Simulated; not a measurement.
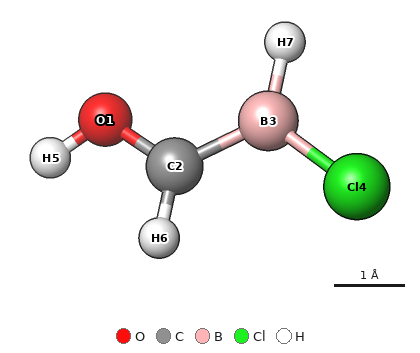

**Figure 1.** The input geometry (ball-and-stick view, seen at a tilt; atoms are numbered from 1 in the order of the input). Bond lengths as drawn: B–C 1.51 Å, B–Cl 1.77 Å, B–H 1.20 Å, C–H 1.10 Å, C–O 1.33 Å and H–O 0.96 Å.

## Single-point calculation of CH3BClO

CH3BClO, multiplicity 2, computed with B3LYP/def2-SVP, UKS.

The geometry was optimised with PBE0/def2-SVP.

Input file
```yaml
crystal:
  periodic: [false, false, false]
  atoms:
    - {symbol: O, position_ang: [0.174447, 0.077837, 1.461563]}
    - {symbol: C, position_ang: [0.150571, 0.388007, 0.163410]}
    - {symbol: B, position_ang: [-0.836061, -0.278517, -0.767832]}
    - {symbol: Cl, position_ang: [-0.813175, 0.179497, -2.474333]}
    - {symbol: H, position_ang: [0.854528, 0.583788, 1.920964]}
    - {symbol: H, position_ang: [0.878149, 1.140811, -0.171435]}
    - {symbol: H, position_ang: [-1.631460, -1.103023, -0.397537]}
basis:
  gaussian: {orbitals: def2-SVP}
magnetization: {spin_polarized: true, initial_magnetization: 1}
hamiltonian: {xc: {name: B3LYP}}
```

Run as:
```bash
dft run job.yaml --threads 1 --pin off --max-ram 3480MiB --events-out events.jsonl --progress --plain --runs-dir runs
```

The program's output
```
Functional definition: B3LYP
  name "B3LYP"
  parameter a0 = 0.2
  parameter ax = 0.72
  parameter ac = 0.81
  exchange = (1 - a0 - ax)*slater_x + ax*b88_x + a0*exact_x
  correlation = (1 - ac)*vwn_rpa_c + ac*lyp_c
733 factors; integrals over basis functions are off by at most 1.2e-3 eV
mean field evaluation 1: about -16321.6904 eV, gradient 2.7e1 eV
mean field evaluation 2: about -16319.6845 eV, gradient 3.6e1 eV
mean field evaluation 4: about -16325.1599 eV, gradient 2.2e0 eV
mean field evaluation 8: about -16325.3322 eV, gradient 1.4e-1 eV
mean field evaluation 16: about -16325.3323 eV, gradient 1.1e-4 eV
mean field -16325.33233627 eV, -599.9448976500 hartree, gradient 3.2e-5 eV, S^2 0.751997; 0 other end points of the search recorded, 0 dependent functions left out
reference -16325.33253607 eV, -599.9449049927 hartree; 20, 19 occupied and 55, 56 virtual orbitals, 733 factors
Total energy: -16325.33253607 eV, -599.9449049927 hartree
```

Key numbers

| quantity | value |
| --- | --- |
| outcome | converged |
| total energy | −599.944905 hartree |
| basis functions | 75 |
| ⟨S²⟩ | 0.752 |
| SCF solution under orbital rotations | stable |
| hardware | 1 thread of Arm Neoverse V2, 112 GiB of memory available, shared host |
| wall time | 3.3 s |
| peak memory | 0.17 GiB |
